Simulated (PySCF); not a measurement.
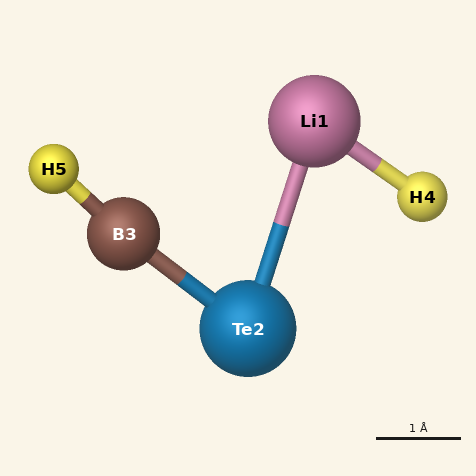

Numbered structure. Computed geometry: PBE0-D4/def2-TZVP optimisation. No frequency run is at hand to confirm it as a minimum.

List the bonds and their lengths.

```tsv
bond	length (Å)
Li1–Te2	2.627
Li1–H4	1.632
Te2–B3	1.937
B3–H5	1.182
```

Cost: the PBE0-D4/def2-TZVP run behind this (5 atoms in its input) needed 34 s on 2 threads of Intel Xeon Platinum 8581C. The host was shared, so the time is rough.
